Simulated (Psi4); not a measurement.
**One shape, several levels: quartet C3H2N**

Aim: a comparison of 3 runs (UBLYP/aug-cc-pVDZ, USVWN5/aug-cc-pVDZ, UTPSS/aug-cc-pVDZ) of quartet C3H2N. 

The calculation is run with Psi4 1.11.

1 further run of the same task is left out (set aside as unsound or not needed).

## (1) The molecule

C3H2N: 6 atoms, total charge 0, spin state quartet. SMILES of the parent species: `C#CC=[N]`. Geometry: relaxed at GFN2-xTB. That shape belongs to the parent species and isn't relaxed for this state.

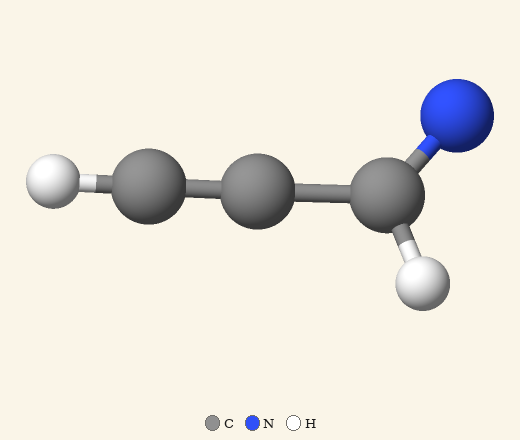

The structure, seen from a chosen angle (carbon grey, nitrogen blue, hydrogen white).

## (2) Energy and gradient at UBLYP/aug-cc-pVDZ (run 1)

File job.py:

```python
import psi4

psi4.set_memory('1600 MB')
psi4.set_num_threads(1)
psi4.core.set_output_file('c3h2n.out', False)

molecule = psi4.geometry("""
0 4
C      1.037570    -0.555660    -0.979260
C      0.219620    -0.118800    -0.217820
C     -0.744390     0.382350     0.702250
N     -1.463420    -0.243910     1.472710
H      1.746480    -0.949390    -1.646080
H     -0.795850     1.485420     0.668190
units angstrom
symmetry c1
""")

options = {'basis': 'aug-cc-pVDZ', 'reference': 'uks', 'puream': True, 'e_convergence': 1e-09, 'd_convergence': 1e-08, 'scf_type': 'pk', 'dft_radial_points': 99, 'dft_spherical_points': 590, 'maxiter': 200}
psi4.set_options(options)

e_tot, wfn = psi4.gradient('BLYP', molecule=molecule, return_wfn=True)
psi4.oeprop(wfn, 'QUADRUPOLE', 'WIBERG_LOWDIN_INDICES', 'MULLIKEN_CHARGES', title='BLYP')
print('gradient / Eh bohr^-1')
print(e_tot.np.round(6))
print(f'energy = {wfn.energy():.10f} Eh')
```

Started as:

```sh
$ python job.py
```

c3h2n.out:

```text
[...]
  Running in c1 symmetry.
[...]
  Nuclear repulsion =   83.731757509913436
[...]
  Multiplicity = 4
[...]
  Nalpha       = 15
  Nbeta        = 12
[...]
    Number of basis functions: 110
[...]
   @UKS iter   1:  -169.58556666294109   -1.92803e-01   6.74301e-03 DIIS/ADIIS
[...]
   @UKS iter  14:  -169.93977288565196   -1.05160e-11   9.79786e-09 DIIS
[...]
   @S^2 Observed:                3.756510408E+00
[...]
  @UKS Final Energy:  -169.93977288565196
   => Energetics <=
    Nuclear Repulsion Energy =             83.7317575099134359
    One-Electron Energy =                -393.3466537900156368
    Two-Electron Energy =                 163.4604833354326274
    DFT Exchange-Correlation Energy =     -23.7853599409824028
    Empirical Dispersion Energy =           0.0000000000000000
    VV10 Nonlocal Energy =                  0.0000000000000000
    Total Energy =                       -169.9397728856519620
[...]
  -Total Gradient:
     Atom            X                  Y                   Z
    ------   -----------------  -----------------  -----------------
       1       -0.093675993429     0.051058096656     0.086878169791
       2        0.134483870235    -0.066826295300    -0.126403982076
       3       -0.143851813877    -0.084050536683     0.150339055074
       4        0.113468691801     0.102176830179    -0.121645297133
       5       -0.013416358082     0.006831417482     0.012878395301
       6        0.002992656110    -0.009193212087    -0.002047025023
[...]
```

The script printed:

```text
gradient / Eh bohr^-1
[[-0.093676  0.051058  0.086878]
 [ 0.134484 -0.066826 -0.126404]
 [-0.143852 -0.084051  0.150339]
 [ 0.113469  0.102177 -0.121645]
 [-0.013416  0.006831  0.012878]
 [ 0.002993 -0.009193 -0.002047]]
energy = -169.9397728857 Eh
```

It took 44 s on 1 thread of Intel Xeon Platinum 8488C (Sapphire Rapids), shared host; peak memory 0.55 GiB.

## (3) The energy at USVWN5/aug-cc-pVDZ (run 2)

File job.in:

```
memory 1.6 GB

molecule geom {
  0 4
  C      1.037570    -0.555660    -0.979260
  C      0.219620    -0.118800    -0.217820
  C     -0.744390     0.382350     0.702250
  N     -1.463420    -0.243910     1.472710
  H      1.746480    -0.949390    -1.646080
  H     -0.795850     1.485420     0.668190
  symmetry c1
}

set {
  basis                aug-cc-pVDZ
  reference            uks
  puream               true
  e_convergence        1e-09
  d_convergence        1e-08
  scf_type             pk
  dft_radial_points    99
  dft_spherical_points 590
  maxiter              200
}

e, wfn = energy("scf", dft_functional={"name": "SVWN5", "x_functionals": {"LDA_X": {}}, "c_functionals": {"LDA_C_VWN": {}}}, return_wfn=True)
oeprop(wfn, "MULLIKEN_CHARGES", "WIBERG_LOWDIN_INDICES", "QUADRUPOLE", title="SCF")
```

Started as:

```sh
$ psi4 job.in job.out -n 1
```

job.out:

```text
[...]
  Running in c1 symmetry.
[...]
  Nuclear repulsion =   83.731757509913436
[...]
  Multiplicity = 4
[...]
  Nalpha       = 15
  Nbeta        = 12
[...]
    Number of basis functions: 110
[...]
   @UKS iter   1:  -168.11171758885303   -1.55078e-01   6.72321e-03 DIIS/ADIIS
[...]
   @UKS iter  14:  -168.45908193419075   -5.17275e-12   6.43759e-09 DIIS
[...]
   @S^2 Observed:                3.754713131E+00
[...]
  @UKS Final Energy:  -168.45908193419075
   => Energetics <=
    Nuclear Repulsion Energy =             83.7317575099134359
    One-Electron Energy =                -393.2639091598470031
    Two-Electron Energy =                 163.3378536501409712
    DFT Exchange-Correlation Energy =     -22.2647839343981708
    Empirical Dispersion Energy =           0.0000000000000000
    VV10 Nonlocal Energy =                  0.0000000000000000
    Total Energy =                       -168.4590819341907491
[...]
 Multipole Moments:
 ------------------------------------------------------------------------------------
     Multipole            Electronic (a.u.)      Nuclear  (a.u.)        Total (a.u.)
 ------------------------------------------------------------------------------------
 L = 1.  Multiply by 2.5417464519 to convert [e a0] to [Debye]
 Dipole X            :         -0.5699912            1.3769782            0.8069870
 Dipole Y            :         -0.4085292            0.7328428            0.3243137
 Dipole Z            :          0.5884532           -1.4140138           -0.8255607
 Magnitude           :                                                    1.1991488
 L = 2.  Multiply by 1.3450342976 to convert [e a0^2] to [Debye ang]
 Quadrupole XX       :       -115.2012196           97.6205229          -17.5806967
 Quadrupole XY       :         20.5426177          -22.5973018           -2.0546841
[...]
```

Run time: 27 s. Hardware: 1 thread of Intel Xeon Platinum 8488C (Sapphire Rapids), shared host; peak memory 0.54 GiB.

## (4) Energy and gradient at UTPSS/aug-cc-pVDZ (run 3)

File input.dat:

```
memory 1600 MB

molecule {
  0 4
  C      1.037570    -0.555660    -0.979260
  C      0.219620    -0.118800    -0.217820
  C     -0.744390     0.382350     0.702250
  N     -1.463420    -0.243910     1.472710
  H      1.746480    -0.949390    -1.646080
  H     -0.795850     1.485420     0.668190
  symmetry c1
}

set basis aug-cc-pVDZ
set reference uks
set puream true
set e_convergence 1e-09
set d_convergence 1e-08
set scf_type pk
set dft_radial_points 99
set dft_spherical_points 590
set maxiter 200

e_tot, wfn = gradient("tpss", return_wfn=True)
```

Started as:

```sh
$ psi4 -i input.dat -o output.dat -n 1
```

output.dat:

```text
[...]
  Running in c1 symmetry.
[...]
  Nuclear repulsion =   83.731757509913436
[...]
  Multiplicity = 4
[...]
  Nalpha       = 15
  Nbeta        = 12
[...]
    Number of basis functions: 110
[...]
   @UKS iter   1:  -169.73551579320855   -2.94487e-01   6.14927e-03 DIIS/ADIIS
[...]
   @UKS iter  17:  -170.02747623313772   -1.50635e-12   2.63164e-09 DIIS
[...]
   @S^2 Observed:                3.759118221E+00
[...]
  @UKS Final Energy:  -170.02747623313772
   => Energetics <=
    Nuclear Repulsion Energy =             83.7317575099134359
    One-Electron Energy =                -393.4147003458881500
    Two-Electron Energy =                 163.5489464873022598
    DFT Exchange-Correlation Energy =     -23.8934798844652896
    Empirical Dispersion Energy =           0.0000000000000000
    VV10 Nonlocal Energy =                  0.0000000000000000
    Total Energy =                       -170.0274762331377190
[...]
  -Total Gradient:
     Atom            X                  Y                   Z
    ------   -----------------  -----------------  -----------------
       1       -0.091351189386     0.049737560619     0.084783828204
       2        0.136236641479    -0.066545413390    -0.128360295716
       3       -0.151945076392    -0.089425707538     0.158862243229
       4        0.116161328436     0.105323940918    -0.124584451313
       5       -0.011960929549     0.005920291507     0.011527537345
       6        0.002860043870    -0.005014255406    -0.002228847871
[...]
```

Run time: 2.4 min. Hardware: 1 thread of Intel Xeon Platinum 8488C (Sapphire Rapids), shared host; peak memory 0.54 GiB.

## (5) Overview of the runs

| run | level | task | energy (Eh) | dipole moment (D) | HOMO energy (eV) | ⟨S²⟩ | wall time |
| --- | --- | --- | --- | --- | --- | --- | --- |
| 1 | UBLYP/aug-cc-pVDZ | gradient | -169.939773 | 2.99 | -3.23 | 3.757 | 44 s |
| 2 | USVWN5/aug-cc-pVDZ | energy | -168.459082 | 3.05 | -3.51 | 3.755 | 27 s |
| 3 | UTPSS/aug-cc-pVDZ | gradient | -170.027476 | 2.93 | -3.41 | 3.759 | 2.4 min |

## (6) Results

| quantity | value |
| --- | --- |
| run 3: total energy | -170.02748 Eh |
| run 3: dipole moment | 2.93 D |
| run 3: HOMO energy (highest over α and β) | -3.41 eV |
| run 3: ⟨S²⟩ | 3.759 |
| run 3: largest force on an atom | 12.204 eV/Å |

What this shows: The dipole moment (its size) runs from 2.93 D (UTPSS/aug-cc-pVDZ) to 3.05 D (USVWN5/aug-cc-pVDZ). Totals of different functionals can't be ranked against each other. All runs together took 3.5 min, the longest 2.4 min.
